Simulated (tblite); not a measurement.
**Geometry relaxation of C2H9ClGeSi2 (part 1 of 3)**

The run: geometry relaxation of C2H9ClGeSi2. Method and program: GFN2-xTB geometry optimisation, gas phase (tblite 0.8.0).

It belongs to a series of runs on one base structure; here: C replaced by Ge.

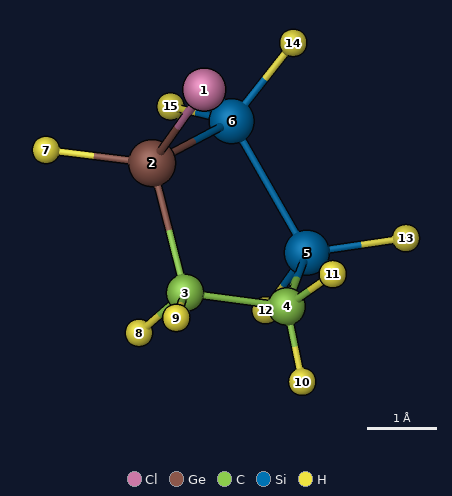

Fig. 1: The input geometry (ball-and-stick view, seen at a tilt; atoms are numbered from 1 in the order of the input). Sticks mark near contacts.

Key numbers

| quantity | value |
| --- | --- |
| outcome | converged |
| total energy | −512.6261 eV |
| hardware | 1 CPU thread, shared host |
| peak memory | 0.18 GiB |

Input
```
{"job": {"kind": "relax", "xc": "GFN2-xTB", "basis": "xTB"}, "charge": 0, "multiplicity": 1}
Cl     2.670500    -0.750300    -1.651300
Ge     1.545000    -0.639300     0.194100
C     -0.191000    -1.490300    -0.017800
C     -1.167700    -0.526300    -0.744600
Si    -1.225900     1.140400     0.126500
Si     0.895300     1.511400     0.595000
H      2.341500    -1.255900     1.382200
H     -0.597300    -1.738000     0.985900
H     -0.080900    -2.425100    -0.607100
H     -2.190800    -0.973200    -0.749600
H     -0.830000    -0.384500    -1.784200
H     -2.001100     1.029500     1.366700
H     -1.778000     2.177200    -0.760900
H      1.529300     2.432500    -0.365400
H      1.076600     1.899700     2.008700
```

The first line tells a small driver script what to run in tblite; the rest is the geometry in Å.

Run as:
```bash
OMP_NUM_THREADS=1 python <driver script> task.json out
```

The program's output
```
step      E/eV     max force
  0    -512.18814    2.149
  1    -512.32880    0.786
  2    -512.37986    0.461
  3    -512.41660    0.482
  4    -512.46678    0.520
  5    -512.50438    0.558
  6    -512.53148    0.424
  7    -512.55467    0.350
  8    -512.57585    0.423
  9    -512.59406    0.321
 10    -512.60639    0.274
 11    -512.61234    0.215
 12    -512.61633    0.225
 13    -512.61967    0.163
 14    -512.62173    0.111
 15    -512.62272    0.079
 16    -512.62331    0.068
 17    -512.62387    0.062
 18    -512.62436    0.062
 19    -512.62470    0.045
 20    -512.62493    0.033
 21    -512.62513    0.038
 22    -512.62530    0.031
 23    -512.62544    0.029
 24    -512.62555    0.023
 25    -512.62564    0.025
 26    -512.62572    0.028
 27    -512.62578    0.019
 28    -512.62581    0.013
 29    -512.62582    0.011
 30    -512.62584    0.012
 31    -512.62586    0.014
 32    -512.62589    0.014
 33    -512.62591    0.014
 34    -512.62594    0.012
 35    -512.62597    0.012
 36    -512.62599    0.014
 37    -512.62602    0.013
 38    -512.62604    0.012
 39    -512.62605    0.008
```

Trajectory as extended XYZ (Å, eV, eV/Å), 40 frames, from step=0 to step=39
```
15
Properties=species:S:1:pos:R:3:forces:R:3 step=0 energy=-512.18814
Cl    2.6705   -0.7503   -1.6513   -0.1430  -0.2580   0.3470
Ge    1.5450   -0.6393    0.1941    1.3520   0.1050   0.1280
C    -0.1910   -1.4903   -0.0178   -0.8990  -0.6490  -0.4350
C    -1.1677   -0.5263   -0.7446   -0.3180  -0.9180   0.0780
Si   -1.2259    1.1404    0.1265   -1.7140   0.5870  -0.1980
Si    0.8953    1.5114    0.5950    1.5870   1.3480   0.5320
H     2.3415   -1.2559    1.3822    0.0150  -0.3070  -0.3540
H    -0.5973   -1.7380    0.9859    0.1690  -0.0290  -0.5990
H    -0.0809   -2.4251   -0.6071   -0.3070   0.3170   0.4380
H    -2.1908   -0.9732   -0.7496    0.7100   0.1400  -0.2730
H    -0.8300   -0.3845   -1.7842   -0.2240  -0.1660   0.2910
H    -2.0011    1.0295    1.3667   -0.2430  -0.0430  -0.0590
H    -1.7780    2.1772   -0.7609   -0.1960  -0.1920   0.0610
H     1.5293    2.4325   -0.3654    0.0290   0.0130   0.3280
H     1.0766    1.8997    2.0087    0.1820   0.0500  -0.2860
15
Properties=species:S:1:pos:R:3:forces:R:3 step=1 energy=-512.32880
Cl    2.6684   -0.7540   -1.6463   -0.0500  -0.2640   0.2410
Ge    1.5644   -0.6378    0.1959    0.6490   0.1870   0.0990
C    -0.2039   -1.4996   -0.0240   -0.2800  -0.0620  -0.1930
C    -1.1723   -0.5394   -0.7435   -0.0230  -0.2470   0.1150
Si   -1.2504    1.1488    0.1236   -0.4430   0.2020  -0.0350
Si    0.9180    1.5307    0.6026    0.4590   0.6100   0.1890
H     2.3417   -1.2603    1.3772    0.1060  -0.3600  -0.2580
H    -0.5949   -1.7384    0.9773    0.0580  -0.0930  -0.3640
H    -0.0853   -2.4205   -0.6009   -0.2590  -0.0670   0.1710
H    -2.1807   -0.9712   -0.7536    0.2210  -0.1010  -0.2680
H    -0.8332   -0.3868   -1.7800   -0.1980  -0.1710   0.2450
H    -2.0045    1.0289    1.3658   -0.3340  -0.0350   0.0520
H    -1.7807    2.1745   -0.7600   -0.3350   0.0160  -0.1220
H     1.5297    2.4327   -0.3607    0.1880   0.2360   0.1290
H     1.0792    1.9004    2.0046    0.2390   0.1510  -0.0020
15
Properties=species:S:1:pos:R:3:forces:R:3 step=2 energy=-512.37986
Cl    2.6670   -0.7605   -1.6402    0.0330  -0.2610   0.1400
Ge    1.5818   -0.6333    0.1984    0.1440   0.2160   0.0830
C    -0.2120   -1.5023   -0.0292    0.1750   0.1440  -0.0570
C    -1.1734   -0.5468   -0.7407    0.0260   0.1390   0.1150
Si   -1.2638    1.1545    0.1225    0.0740   0.0090   0.0560
Si    0.9315    1.5472    0.6079   -0.0510   0.1820   0.0090
H     2.3441   -1.2691    1.3706    0.1710  -0.3890  -0.1800
H    -0.5932   -1.7406    0.9679   -0.0210  -0.1150  -0.1470
H    -0.0918   -2.4214   -0.5961   -0.2040  -0.2050   0.0250
H    -2.1743   -0.9732   -0.7602   -0.0470  -0.2090  -0.2240
H    -0.8381   -0.3910   -1.7739   -0.1260  -0.1350   0.1250
H    -2.0126    1.0280    1.3669   -0.3340  -0.0220   0.0500
H    -1.7887    2.1744   -0.7627   -0.3740   0.0790  -0.1780
H     1.5341    2.4381   -0.3572    0.2710   0.3580   0.0130
H     1.0850    1.9040    2.0040    0.2640   0.2100   0.1690
15
Properties=species:S:1:pos:R:3:forces:R:3 step=3 energy=-512.41660
Cl    2.6668   -0.7703   -1.6332    0.0960  -0.2490   0.0540
Ge    1.5966   -0.6260    0.2018   -0.1920   0.1820   0.0770
C    -0.2140   -1.5018   -0.0341    0.4070   0.1720   0.0460
C    -1.1742   -0.5493   -0.7366   -0.0160   0.2830   0.0790
Si   -1.2727    1.1589    0.1227    0.2790  -0.0340   0.0930
Si    0.9406    1.5625    0.6120   -0.3080  -0.0280  -0.0880
H     2.3493   -1.2829    1.3625    0.2010  -0.3880  -0.1320
H    -0.5925   -1.7443    0.9586   -0.0490  -0.1020   0.0100
H    -0.1003   -2.4258   -0.5922   -0.1400  -0.1940  -0.0530
H    -2.1706   -0.9786   -0.7691   -0.1500  -0.2290  -0.1490
H    -0.8439   -0.3965   -1.7674   -0.0470  -0.0680  -0.0050
H    -2.0247    1.0270    1.3684   -0.2930  -0.0060   0.0020
H    -1.8016    2.1758   -0.7678   -0.3470   0.0430  -0.1430
H     1.5425    2.4489   -0.3544    0.2890   0.3860  -0.0170
H     1.0943    1.9106    2.0069    0.2680   0.2320   0.2270
15
Properties=species:S:1:pos:R:3:forces:R:3 step=4 energy=-512.46678
Cl    2.6685   -0.7903   -1.6216    0.1620  -0.2160  -0.0460
Ge    1.6153   -0.6115    0.2087   -0.5060   0.0580   0.0740
C    -0.2092   -1.4993   -0.0405    0.4640   0.1230   0.1600
C    -1.1769   -0.5487   -0.7290   -0.0500   0.2840  -0.0070
Si   -1.2829    1.1660    0.1247    0.3450  -0.0270   0.0970
Si    0.9498    1.5864    0.6167   -0.4780  -0.1410  -0.1480
H     2.3613   -1.3122    1.3472    0.1940  -0.3370  -0.1010
H    -0.5921   -1.7519    0.9447   -0.0360  -0.0530   0.1850
H    -0.1160   -2.4351   -0.5870   -0.0220  -0.0610  -0.1250
H    -2.1670   -0.9911   -0.7855   -0.1800  -0.1910   0.0000
H    -0.8533   -0.4058   -1.7583    0.0630   0.0580  -0.1670
H    -2.0489    1.0254    1.3700   -0.1950   0.0240  -0.0990
H    -1.8280    2.1777   -0.7779   -0.2570  -0.0710  -0.0290
H     1.5610    2.4730   -0.3498    0.2470   0.3260   0.0300
H     1.1140    1.9254    2.0155    0.2480   0.2220   0.1760
15
Properties=species:S:1:pos:R:3:forces:R:3 step=5 energy=-512.50438
Cl    2.6729   -0.8119   -1.6120    0.1650  -0.1700  -0.0700
Ge    1.6241   -0.5984    0.2163   -0.5460  -0.0950   0.0610
C    -0.1988   -1.4961   -0.0436    0.2350   0.0380   0.1880
C    -1.1805   -0.5452   -0.7228   -0.0200   0.1250  -0.0940
Si   -1.2886    1.1728    0.1278    0.2300  -0.0100   0.0530
Si    0.9515    1.6071    0.6190   -0.4380  -0.0850  -0.1200
H     2.3750   -1.3439    1.3316    0.1350  -0.2450  -0.1170
H    -0.5920   -1.7592    0.9355    0.0160   0.0080   0.2580
H    -0.1300   -2.4431   -0.5842    0.0910   0.1180  -0.1370
H    -2.1659   -1.0048   -0.7995   -0.0990  -0.0980   0.1370
H    -0.8604   -0.4126   -1.7533    0.1230   0.1570  -0.2180
H    -2.0734    1.0244    1.3691   -0.0970   0.0500  -0.1810
H    -1.8554    2.1772   -0.7865   -0.1570  -0.1740   0.0830
H     1.5812    2.4994   -0.3444    0.1560   0.2000   0.1310
H     1.1358    1.9423    2.0251    0.2060   0.1810   0.0260
15
Properties=species:S:1:pos:R:3:forces:R:3 step=6 energy=-512.53148
Cl    2.6789   -0.8306   -1.6061    0.1130  -0.1230  -0.0210
Ge    1.6216   -0.5912    0.2228   -0.3740  -0.1980   0.0270
C    -0.1890   -1.4937   -0.0427   -0.0870  -0.0290   0.1370
C    -1.1832   -0.5416   -0.7203    0.0370  -0.0480  -0.1350
Si   -1.2898    1.1778    0.1306    0.0390  -0.0180  -0.0140
Si    0.9459    1.6216    0.6190   -0.2620   0.0280  -0.0490
H     2.3871   -1.3710    1.3178    0.0550  -0.1470  -0.1500
H    -0.5912   -1.7641    0.9333    0.0640   0.0560   0.2380
H    -0.1382   -2.4459   -0.5845    0.1680   0.2430  -0.1060
H    -2.1660   -1.0161   -0.8067    0.0180   0.0030   0.2110
H    -0.8632   -0.4145   -1.7534    0.1280   0.1930  -0.1660
H    -2.0927    1.0248    1.3650   -0.0290   0.0620  -0.2140
H    -1.8778    2.1733   -0.7908   -0.0830  -0.2240   0.1490
H     1.5982    2.5215   -0.3374    0.0580   0.0710   0.2250
H     1.1552    1.9576    2.0316    0.1530   0.1320  -0.1310
15
Properties=species:S:1:pos:R:3:forces:R:3 step=7 energy=-512.55467
Cl    2.6856   -0.8468   -1.6023    0.0330  -0.0800   0.0590
Ge    1.6113   -0.5903    0.2281   -0.0970  -0.2130  -0.0140
C    -0.1835   -1.4921   -0.0389   -0.3420  -0.0600   0.0460
C    -1.1841   -0.5395   -0.7214    0.0740  -0.1480  -0.1110
Si   -1.2891    1.1806    0.1324   -0.1520  -0.0510  -0.0850
Si    0.9355    1.6321    0.6177   -0.0190   0.1160   0.0270
H     2.3971   -1.3938    1.3045   -0.0250  -0.0640  -0.1770
H    -0.5894   -1.7665    0.9370    0.0780   0.0790   0.1670
H    -0.1404   -2.4428   -0.5871    0.2000   0.2710  -0.0590
H    -2.1661   -1.0243   -0.8074    0.1170   0.0880   0.2160
H    -0.8625   -0.4116   -1.7571    0.1000   0.1690  -0.0650
H    -2.1073    1.0264    1.3573    0.0050   0.0600  -0.1990
H    -1.8960    2.1658   -0.7908   -0.0420  -0.2220   0.1590
H     1.6119    2.5392   -0.3276   -0.0270  -0.0320   0.2830
H     1.1726    1.9716    2.0336    0.0970   0.0880  -0.2470
15
Properties=species:S:1:pos:R:3:forces:R:3 step=8 energy=-512.57585
Cl    2.6924   -0.8619   -1.5983   -0.0450  -0.0460   0.1270
Ge    1.5981   -0.5942    0.2320    0.1750  -0.1410  -0.0430
C    -0.1844   -1.4912   -0.0341   -0.4190  -0.0470  -0.0330
C    -1.1832   -0.5394   -0.7248    0.0660  -0.1470  -0.0440
Si   -1.2895    1.1811    0.1324   -0.2640  -0.0960  -0.1320
Si    0.9240    1.6414    0.6164    0.1950   0.1250   0.0790
H     2.4050   -1.4142    1.2900   -0.0900  -0.0070  -0.1830
H    -0.5864   -1.7668    0.9450    0.0480   0.0770   0.0760
H    -0.1375   -2.4348   -0.5914    0.1850   0.2030  -0.0170
H    -2.1647   -1.0295   -0.8028    0.1570   0.1400   0.1600
H    -0.8592   -0.4052   -1.7623    0.0590   0.1020   0.0440
H    -2.1192    1.0291    1.3465    0.0050   0.0440  -0.1420
H    -1.9121    2.1547   -0.7874   -0.0380  -0.1710   0.1140
H     1.6229    2.5536   -0.3135   -0.0820  -0.0910   0.2860
H     1.1893    1.9855    2.0304    0.0470   0.0540  -0.2920
15
Properties=species:S:1:pos:R:3:forces:R:3 step=9 energy=-512.59406
Cl    2.6978   -0.8765   -1.5925   -0.0900  -0.0230   0.1460
Ge    1.5887   -0.5997    0.2348    0.3150  -0.0330  -0.0540
C    -0.1914   -1.4907   -0.0300   -0.2760  -0.0020  -0.0550
C    -1.1812   -0.5406   -0.7283    0.0250  -0.0640   0.0230
Si   -1.2933    1.1791    0.1301   -0.2250  -0.1220  -0.1240
Si    0.9163    1.6508    0.6162    0.2640   0.0300   0.0770
H     2.4106   -1.4329    1.2737   -0.1250   0.0190  -0.1580
H    -0.5833   -1.7657    0.9538   -0.0120   0.0590  -0.0040
H    -0.1314   -2.4247   -0.5958    0.1390   0.0830   0.0040
H    -2.1613   -1.0319   -0.7959    0.1140   0.1470   0.0750
H    -0.8551   -0.3977   -1.7663    0.0260   0.0250   0.1180
H    -2.1301    1.0323    1.3344   -0.0180   0.0200  -0.0600
H    -1.9275    2.1418   -0.7826   -0.0610  -0.0890   0.0300
H     1.6316    2.5652   -0.2959   -0.0920  -0.0910   0.2300
H     1.2052    1.9991    2.0226    0.0130   0.0400  -0.2480
15
Properties=species:S:1:pos:R:3:forces:R:3 step=10 energy=-512.60639
Cl    2.7003   -0.8885   -1.5853   -0.0850  -0.0140   0.1050
Ge    1.5878   -0.6034    0.2361    0.2660   0.0460  -0.0450
C    -0.1998   -1.4898   -0.0279   -0.0150   0.0400  -0.0220
C    -1.1797   -0.5419   -0.7301   -0.0080   0.0310   0.0580
Si   -1.2996    1.1756    0.1264   -0.0770  -0.0950  -0.0640
Si    0.9150    1.6582    0.6173    0.1660  -0.1210   0.0250
H     2.4130   -1.4477    1.2582   -0.1210   0.0160  -0.1100
H    -0.5816   -1.7642    0.9598   -0.0650   0.0390  -0.0490
H    -0.1251   -2.4166   -0.5990    0.0910  -0.0110   0.0110
H    -2.1572   -1.0317   -0.7903    0.0130   0.1150   0.0040
H    -0.8519   -0.3923   -1.7668    0.0150  -0.0260   0.1270
H    -2.1396    1.0349    1.3245   -0.0400   0.0000   0.0060
H    -1.9414    2.1310   -0.7793   -0.0860  -0.0180  -0.0470
H     1.6373    2.5735   -0.2789   -0.0590  -0.0440   0.1380
H     1.2181    2.0107    2.0132    0.0050   0.0430  -0.1370
15
Properties=species:S:1:pos:R:3:forces:R:3 step=11 energy=-512.61234
Cl    2.7000   -0.8953   -1.5796   -0.0500  -0.0140   0.0390
Ge    1.5928   -0.6037    0.2363    0.1310   0.0620  -0.0280
C    -0.2035   -1.4886   -0.0275    0.1480   0.0540   0.0130
C    -1.1793   -0.5419   -0.7296   -0.0080   0.0570   0.0600
Si   -1.3043    1.1726    0.1238    0.0270  -0.0310  -0.0040
Si    0.9176    1.6604    0.6184    0.0390  -0.2100  -0.0230
H     2.4124   -1.4557    1.2483   -0.0940   0.0000  -0.0640
H    -0.5820   -1.7631    0.9611   -0.0780   0.0290  -0.0550
H    -0.1211   -2.4132   -0.6001    0.0670  -0.0320   0.0150
H    -2.1550   -1.0300   -0.7883   -0.0600   0.0790  -0.0200
H    -0.8505   -0.3906   -1.7643    0.0200  -0.0340   0.0860
H    -2.1459    1.0361    1.3201   -0.0420  -0.0070   0.0260
H    -1.9507    2.1257   -0.7790   -0.0860   0.0010  -0.0690
H     1.6397    2.5777   -0.2681   -0.0240  -0.0020   0.0680
H     1.2252    2.0177    2.0067    0.0100   0.0480  -0.0440
15
Properties=species:S:1:pos:R:3:forces:R:3 step=12 energy=-512.61633
Cl    2.6988   -0.9000   -1.5751   -0.0110  -0.0160  -0.0260
Ge    1.5991   -0.6025    0.2359    0.0040   0.0430  -0.0100
C    -0.2031   -1.4869   -0.0273    0.1970   0.0500   0.0320
C    -1.1792   -0.5412   -0.7279    0.0070   0.0370   0.0470
Si   -1.3073    1.1707    0.1220    0.0680   0.0400   0.0390
Si    0.9206    1.6582    0.6188   -0.0450  -0.2160  -0.0460
H     2.4103   -1.4609    1.2407   -0.0640  -0.0160  -0.0210
H    -0.5837   -1.7620    0.9603   -0.0630   0.0230  -0.0480
H    -0.1177   -2.4118   -0.6001    0.0560  -0.0160   0.0220
H    -2.1546   -1.0274   -0.7877   -0.0850   0.0510  -0.0210
H    -0.8494   -0.3904   -1.7609    0.0270  -0.0240   0.0360
H    -2.1508    1.0366    1.3180   -0.0320  -0.0090   0.0240
H    -1.9584    2.1224   -0.7803   -0.0680  -0.0080  -0.0620
H     1.6409    2.5804   -0.2601   -0.0040   0.0170   0.0240
H     1.2300    2.0230    2.0019    0.0120   0.0440   0.0100
```

Run time: the GFN2-xTB geometry optimisation behind this (15 atoms in its input) needed 0.29 s of wall time on one thread of Arm Neoverse V2. The machine was shared with other jobs, which can slow a run.
